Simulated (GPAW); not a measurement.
# Deformation density of AlNi₃

AlNi₃ (space group Pm3̄m, No. 221), with a = 3.574 Å. The map shows the electron density less that of free, spherical, neutral atoms set at the same places, in a plane through a Ni atom and its nearest neighbour. It comes from a PBE density from GPAW (a 450 eV cutoff and 7 × 7 × 7 k-points). The cell and the atoms were relaxed with PBE first. The run is spin-polarised and started ferromagnetic. Red marks more electrons than in the free atoms, blue fewer; grey discs hide the 0.65 Å about each nucleus in or near the plane.

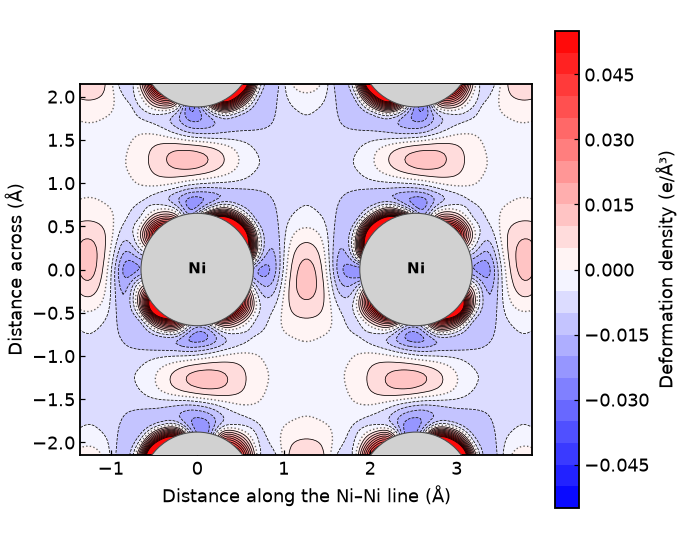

The two atoms are 2.53 Å apart, and the deformation density between them is highest about halfway, at 0.015 e/Å³. There is no strong ridge between the nuclei, as is usual for metals, whose bonding electrons are spread over the whole crystal. Counted over the region closer to an atom than to any other, the charges are Ni −0.08 e and Al +0.23 e (positive where electrons were lost). In the whole cell, more than half an ångström from the nuclei, the deformation density runs from −0.068 to 0.298 e/Å³.

Unless a measurement is named, the values are calculated.

Cost of the run (GPAW, SCF and density, PBE, spin-polarised, AlNi3, 4 atoms, k-mesh 7×7×7, cutoff 450 eV): 28 s of wall time on 4 MPI ranks of Arm Neoverse N1, shared host.
